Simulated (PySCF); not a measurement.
# C7H8S: NMR shifts at several levels of theory

How much do the NMR shifts of C7H8S (`CSc1ccccc1`) depend on the level of theory, and what does each level cost?

Programs: PySCF 2.14.0, with density-fitted response routines of our own. Each step states its level of theory. These are calculated values for one molecule in the gas phase, unless marked as measured. Atoms are numbered from 0 throughout.

## (1) The molecule as given

16 atoms, charge 0, multiplicity 1; geometry from: GFN2-xTB.

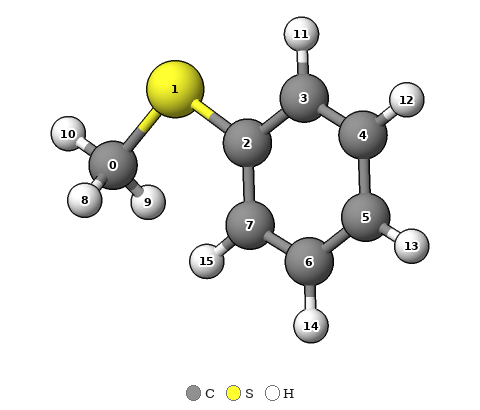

The starting geometry (carbon grey, sulfur yellow, hydrogen white), atoms numbered.

## (2) Relaxing the molecule at PBE0-D3(BJ)/def2-SVP

Job settings and geometry (Å):

```
{"job": {"xc": "PBE0", "basis": "def2-SVP", "d3": "d3bj", "grid": 1, "kind": "geom"}, "charge": 0, "multiplicity": 1}
C      2.936799     0.113738     0.300646
S      1.858755    -1.162216    -0.410659
C      0.228457    -0.502894    -0.224785
C     -0.811400    -1.292714    -0.709979
C     -2.117079    -0.858055    -0.609951
C     -2.401806     0.366492    -0.024982
C     -1.368030     1.148975     0.456304
C     -0.053902     0.722531     0.360736
H      2.707641     0.251864     1.353536
H      2.829246     1.041980    -0.253234
H      3.948454    -0.264987     0.191728
H     -0.578023    -2.244608    -1.162825
H     -2.916689    -1.476536    -0.989781
H     -3.422954     0.707690     0.053889
H     -1.579422     2.105217     0.912425
H      0.732355     1.352466     0.745523
```

The program printed:

```text
step   0  E = -668.98005046  max force = 0.015061
step   1  E = -668.98185844  max force = 0.002506
step   2  E = -668.98188493  max force = 0.000445
step   3  E = -668.98188406  max force = 0.000854
step   4  E = -668.98188730  max force = 0.000255
optimisation converged
```

It took 54 s on 1 thread, shared host.

Along the way:

```
step  energy from step 0 (eV)  largest force component (eV/Å)
   0                   0.0000                          0.7745
   1                  -0.0492                          0.1289
   2                  -0.0499                          0.0229
   3                  -0.0499                          0.0439
   4                  -0.0500                          0.0131
```

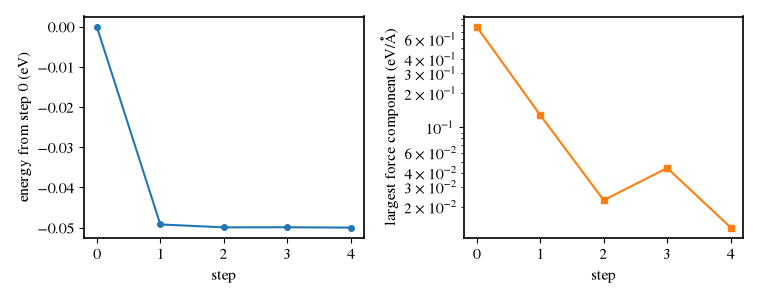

Energy and largest force along the relaxation.

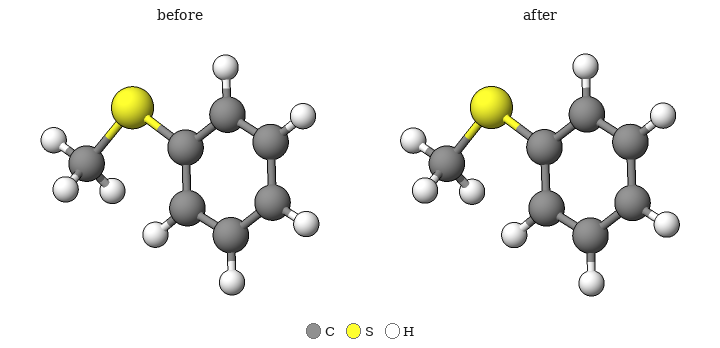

Before and after, at one scale.

Distances of close pairs at the start and the end, largest changes first:

```
  bond  before (Å)  after (Å)  change (Å)
 C0–S1       1.816      1.797      -0.018
 C0–H9       1.086      1.100      +0.014
 C0–H8       1.086      1.100      +0.014
C3–H11       1.080      1.093      +0.014
C4–H12       1.080      1.093      +0.013
C0–H10       1.086      1.099      +0.013
C6–H14       1.080      1.093      +0.013
C5–H13       1.080      1.092      +0.012
```

The end geometry stands in the next job.

```
                         at the end point                value
  point group (found at 0.08 Å tolerance)                   Cs
rotational constants (GHz, main isotopes)  4.234, 1.170, 0.922
                        dipole moment (D)                 1.33
```

## (3) Nuclear shieldings: WP04/pcSseg-1

Job settings and geometry (Å):

```
{"job": {"kind": "nmr", "xc": "WP04", "basis": "pcSseg-1", "pop": false}, "charge": 0, "multiplicity": 1}
C      2.952444     0.180045     0.351324
S      1.906533    -1.101599    -0.351269
C      0.282654    -0.441760    -0.172131
C     -0.770892    -1.231075    -0.660946
C     -2.085065    -0.790952    -0.562038
C     -2.376218     0.442043     0.024841
C     -1.333813     1.226222     0.510282
C     -0.010743     0.793745     0.416415
H      2.741453     0.342154     1.418704
H      2.861859     1.128418    -0.198683
H      3.982113    -0.188773     0.248856
H     -0.550285    -2.197198    -1.122476
H     -2.891528    -1.419023    -0.948504
H     -3.409476     0.786844     0.101954
H     -1.545713     2.193633     0.972556
H      0.785356     1.428941     0.806218
```

Method: GIAO WP04/pcSseg-1 NMR shielding, non-relativistic, gas phase.

The program printed:

```text
coarse grid: 14192 points
cycle   1  E = -680.2200773782  dE =  9.783e-01  |g| = 6.058e-01  |ddm| = 4.099e+00
cycle   2  E = -680.1888340633  dE =  3.124e-02  |g| = 6.918e-01  |ddm| = 1.464e+00
cycle   3  E = -680.3144481250  dE = -1.256e-01  |g| = 1.126e-01  |ddm| = 7.881e-01
cycle   4  E = -680.3172528531  dE = -2.805e-03  |g| = 4.712e-02  |ddm| = 1.851e-01
cycle   5  E = -680.3178024397  dE = -5.496e-04  |g| = 2.166e-02  |ddm| = 7.050e-02
cycle   6  E = -680.3179249953  dE = -1.226e-04  |g| = 4.422e-03  |ddm| = 2.458e-02
cycle   7  E = -680.3179300331  dE = -5.038e-06  |g| = 8.903e-04  |ddm| = 5.038e-03
final grid: 133184 points
cycle   8  E = -680.3907249423  dE = -5.014e-05  |g| = 8.485e-03  |ddm| = 6.917e-02
cycle   9  E = -680.3907104238  dE =  1.452e-05  |g| = 1.132e-02  |ddm| = 1.938e-02
cycle  10  E = -680.3907436497  dE = -3.323e-05  |g| = 9.737e-04  |ddm| = 1.168e-02
cycle  11  E = -680.3907438970  dE = -2.473e-07  |g| = 3.697e-04  |ddm| = 1.811e-03
cycle  12  E = -680.3907439252  dE = -2.820e-08  |g| = 2.040e-04  |ddm| = 5.464e-04
cycle  13  E = -680.3907439364  dE = -1.116e-08  |g| = 3.195e-05  |ddm| = 2.124e-04
cycle  14  E = -680.3907439366  dE = -2.178e-10  |g| = 1.180e-05  |ddm| = 3.317e-05
converged SCF energy = -680.3907439366

GIAO shielding tensors (ppm)
atom      isotropic    diamagn.    paramagn.     s11        s22        s33       span
  0 C      152.191     250.973     -98.782    144.041    144.679    167.853     23.811
  1 S      426.126    1060.760    -634.634    268.026    350.636    659.716    391.691
  2 C       22.425     261.971    -239.546    -63.824     -7.831    138.930    202.754
  3 C       41.652     251.862    -210.210    -63.640     36.512    152.083    215.723
  4 C       39.191     254.140    -214.950    -71.209     28.099    160.682    231.892
  5 C       44.369     254.161    -209.792    -62.542     33.072    162.577    225.119
  6 C       38.306     254.198    -215.892    -73.792     28.375    160.336    234.128
  7 C       46.532     254.576    -208.043    -60.165     36.629    163.134    223.299
  8 H       29.226      31.223      -1.997     25.283     26.628     35.767     10.484
  9 H       29.249      31.322      -2.073     25.328     26.667     35.751     10.423
 10 H       29.532      26.751       2.781     24.685     27.012     36.898     12.213
 11 H       24.638      31.966      -7.328     20.393     23.541     29.981      9.588
 12 H       24.590      29.417      -4.827     21.272     25.068     27.430      6.157
 13 H       24.779      29.432      -4.653     21.609     25.431     27.297      5.687
 14 H       24.536      30.886      -6.350     21.124     24.666     27.817      6.693
 15 H       25.037      35.922     -10.885     20.219     23.494     31.397     11.179
```

Run time: 24 s. Hardware: 1 thread, shared host.

Shifts follow as δ = σ(reference) − σ, with reference shieldings (ppm) from runs at the same level and on the same kind of geometry: ¹H TMS 31.56, ¹³C TMS 172.4, ³³S CS2 462. The references are single molecules in the gas phase. Atoms listed in one row are averaged.

```
      atoms                              environment  σ (ppm)  δ (ppm)
         C2           aromatic carbon bearing sulfur     22.4    150.0
     C4, C6                              aromatic CH     38.7    133.7
     C3, C7                              aromatic CH     44.1    128.4
         C5                              aromatic CH     44.4    128.1
         C0                methyl carbon bonded to S    152.2     20.3
   H12, H14               hydrogen on an aromatic CH    24.56     7.00
        H13               hydrogen on an aromatic CH    24.78     6.79
   H11, H15               hydrogen on an aromatic CH    24.84     6.73
H8, H9, H10  hydrogen on a methyl carbon bonded to S    29.34     2.23
         S1                           sulfide sulfur      426       36
```

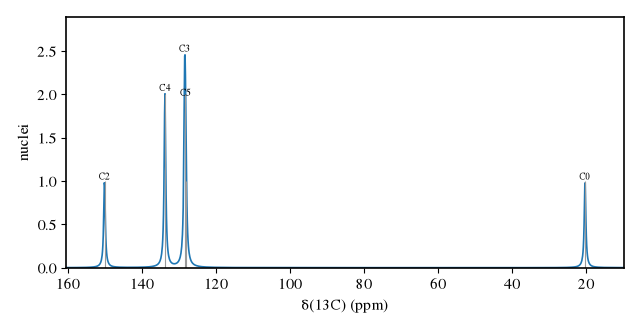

¹³C lines at the computed shifts, without couplings. Lines are broadened to a width of 0.52 ppm (Lorentzian).

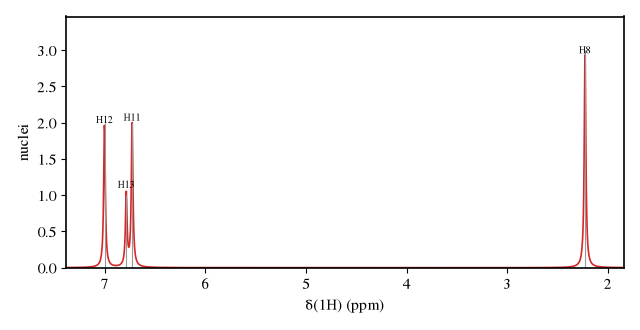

¹H lines at the computed shifts, without couplings. Lines are broadened to a width of 0.02 ppm (Lorentzian).

## (4) Nuclear shieldings: HF/pcSseg-1

Same as in step 3 but for these lines:

```diff
@@ -1,2 +1,2 @@
-{"job": {"kind": "nmr", "xc": "WP04", "basis": "pcSseg-1", "pop": false}, "charge": 0, "multiplicity": 1}
+{"job": {"kind": "nmr", "xc": "HF", "basis": "pcSseg-1", "pop": false}, "charge": 0, "multiplicity": 1}
 C      2.952444     0.180045     0.351324
```

Level: GIAO HF/pcSseg-1 NMR shielding, non-relativistic, gas phase.

The program printed:

```text
final grid: 133184 points
cycle   1  E = -667.0831261933  dE =  2.138e+00  |g| = 5.022e-01  |ddm| = 3.816e+00
cycle   2  E = -667.1703187333  dE = -8.719e-02  |g| = 1.943e-01  |ddm| = 8.820e-01
cycle   3  E = -667.1803012322  dE = -9.982e-03  |g| = 8.306e-02  |ddm| = 3.694e-01
cycle   4  E = -667.1825096573  dE = -2.208e-03  |g| = 1.969e-02  |ddm| = 1.394e-01
cycle   5  E = -667.1826303385  dE = -1.207e-04  |g| = 5.249e-03  |ddm| = 2.636e-02
cycle   6  E = -667.1826458915  dE = -1.555e-05  |g| = 1.798e-03  |ddm| = 1.224e-02
cycle   7  E = -667.1826483539  dE = -2.462e-06  |g| = 5.533e-04  |ddm| = 5.766e-03
cycle   8  E = -667.1826485680  dE = -2.141e-07  |g| = 2.325e-04  |ddm| = 1.767e-03
cycle   9  E = -667.1826485959  dE = -2.795e-08  |g| = 5.501e-05  |ddm| = 5.962e-04
cycle  10  E = -667.1826485982  dE = -2.280e-09  |g| = 2.518e-05  |ddm| = 1.449e-04
cycle  11  E = -667.1826485988  dE = -5.375e-10  |g| = 1.073e-05  |ddm| = 5.777e-05
converged SCF energy = -667.1826485988

GIAO shielding tensors (ppm)
atom      isotropic    diamagn.    paramagn.     s11        s22        s33       span
  0 C      175.504     248.667     -73.163    168.561    172.725    185.226     16.666
  1 S      565.928    1054.503    -488.574    406.858    476.975    813.952    407.094
  2 C       41.755     260.340    -218.585    -64.437     17.500    172.202    236.640
  3 C       57.296     252.108    -194.812    -56.651     54.238    174.301    230.952
  4 C       53.457     254.858    -201.401    -67.291     44.004    183.657    250.948
  5 C       60.237     255.244    -195.007    -55.127     50.974    184.863    239.990
  6 C       53.114     253.935    -200.821    -68.879     44.694    183.526    252.404
  7 C       63.261     253.722    -190.461    -51.018     54.637    186.164    237.182
  8 H       29.357      30.248      -0.891     24.630     26.707     36.735     12.105
  9 H       29.383      30.283      -0.900     24.676     26.760     36.713     12.037
 10 H       29.515      27.784       1.731     23.723     26.552     38.269     14.546
 11 H       24.267      31.455      -7.187     19.167     23.937     29.698     10.531
 12 H       24.187      29.474      -5.287     20.202     25.441     26.919      6.716
 13 H       24.454      29.476      -5.022     20.549     26.076     26.739      6.191
 14 H       24.151      30.461      -6.310     20.060     25.082     27.310      7.250
 15 H       24.760      34.188      -9.429     19.141     23.990     31.148     12.006
```

Run time: 12 s. Hardware: 1 thread, shared host.

This run: δ C2 149.1, C4 137.6, C5 130.6, C3 130.6, H12 7.52, H13 7.23 ppm (means over like atoms).

## (5) Nuclear shieldings: PBE0/STO-3G

Same as in step 4 but for these lines:

```diff
@@ -1,2 +1,2 @@
-{"job": {"kind": "nmr", "xc": "HF", "basis": "pcSseg-1", "pop": false}, "charge": 0, "multiplicity": 1}
+{"job": {"kind": "nmr", "xc": "PBE0", "basis": "STO-3G", "pop": true}, "charge": 0, "multiplicity": 1}
 C      2.952444     0.180045     0.351324
```

Level: GIAO PBE0/STO-3G NMR shielding, non-relativistic, gas phase.

The program printed:

```text
coarse grid: 14192 points
cycle   1  E = -661.6491068215  dE =  1.103e+00  |g| = 1.973e-01  |ddm| = 5.547e+00
cycle   2  E = -661.6595688582  dE = -1.046e-02  |g| = 1.343e-01  |ddm| = 5.571e-01
cycle   3  E = -661.6647747065  dE = -5.206e-03  |g| = 5.126e-02  |ddm| = 2.393e-01
cycle   4  E = -661.6655758266  dE = -8.011e-04  |g| = 1.019e-02  |ddm| = 7.999e-02
cycle   5  E = -661.6656049618  dE = -2.914e-05  |g| = 5.451e-03  |ddm| = 2.125e-02
cycle   6  E = -661.6656149877  dE = -1.003e-05  |g| = 5.448e-04  |ddm| = 7.660e-03
cycle   7  E = -661.6656150763  dE = -8.860e-08  |g| = 1.510e-04  |ddm| = 9.051e-04
final grid: 133184 points
cycle   8  E = -661.6370525138  dE = -7.242e-06  |g| = 4.560e-03  |ddm| = 1.670e-02
cycle   9  E = -661.6370530744  dE = -5.606e-07  |g| = 4.419e-03  |ddm| = 1.433e-02
cycle  10  E = -661.6370600304  dE = -6.956e-06  |g| = 4.374e-04  |ddm| = 7.173e-03
cycle  11  E = -661.6370600928  dE = -6.234e-08  |g| = 9.331e-05  |ddm| = 7.105e-04
cycle  12  E = -661.6370600960  dE = -3.211e-09  |g| = 2.245e-05  |ddm| = 1.715e-04
cycle  13  E = -661.6370600961  dE = -1.492e-10  |g| = 8.331e-06  |ddm| = 3.881e-05
converged SCF energy = -661.6370600961

GIAO shielding tensors (ppm)
atom      isotropic    diamagn.    paramagn.     s11        s22        s33       span
  0 C      213.142     245.859     -32.717    203.062    207.917    228.445     25.383
  1 S      665.125    1043.614    -378.488    542.727    668.209    784.441    241.714
  2 C      110.645     258.543    -147.899     59.944     62.919    209.070    149.126
  3 C      127.444     255.001    -127.557     50.572    117.057    214.703    164.131
  4 C      124.653     253.575    -128.922     46.635    106.709    220.613    173.978
  5 C      127.977     254.007    -126.030     51.804    110.604    221.522    169.718
  6 C      124.093     254.630    -130.538     44.767    107.267    220.244    175.478
  7 C      129.663     257.262    -127.599     51.072    117.881    220.037    168.965
  8 H       31.199      31.149       0.049     26.127     29.088     38.381     12.253
  9 H       31.215      31.216      -0.000     26.146     29.130     38.369     12.223
 10 H       31.250      28.239       3.012     25.244     28.140     40.368     15.124
 11 H       25.989      31.913      -5.924     20.955     26.878     30.134      9.179
 12 H       25.747      29.586      -3.839     21.864     27.271     28.105      6.242
 13 H       25.951      29.434      -3.483     22.235     27.458     28.159      5.925
 14 H       25.759      31.142      -5.383     21.817     27.157     28.304      6.487
 15 H       26.243      35.800      -9.557     20.615     26.176     31.939     11.324
```

Run time: 5.3 s. Hardware: 1 thread, shared host.

Key values: δ C2 124.0, C4 110.3, C5 106.7, C3 106.1, H12 6.85, H13 6.65 ppm (means over like atoms).

(Part 1 of 2 ends here.)
